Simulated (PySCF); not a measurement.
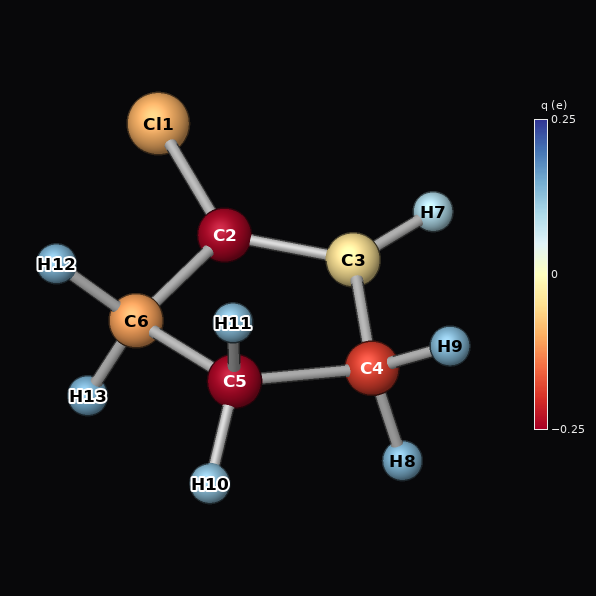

Atoms are coloured by their Mulliken charges. The geometry was computed by an optimisation with PBE0-D3(BJ)/def2-SVP. No frequency run is at hand to confirm it as a minimum. Level of theory: PBE0/pcSseg-1, gas phase (PySCF 2.14.0).

Q: Which atom carries the highest charge (most positive or least negative)?

A: H8, H12, H13 (0.14 e).

Q: And the lowest?

A: C2, C5 (−0.24 e).

Give the Mulliken charges atom by atom.

| atom | value (e) |
| --- | --- |
| Cl1 | −0.09 |
| C2 | −0.24 |
| C3 | −0.04 |
| C4 | −0.19 |
| C5 | −0.24 |
| C6 | −0.11 |
| H7 | 0.09 |
| H8 | 0.14 |
| H9 | 0.13 |
| H10 | 0.12 |
| H11 | 0.13 |
| H12 | 0.14 |
| H13 | 0.14 |

Mulliken values depend strongly on the basis set and can even reverse the polarity of a bond.

The PBE0/pcSseg-1 NMR shielding run behind this (13 atoms in its input) took 13 s on one thread (processor not recorded).
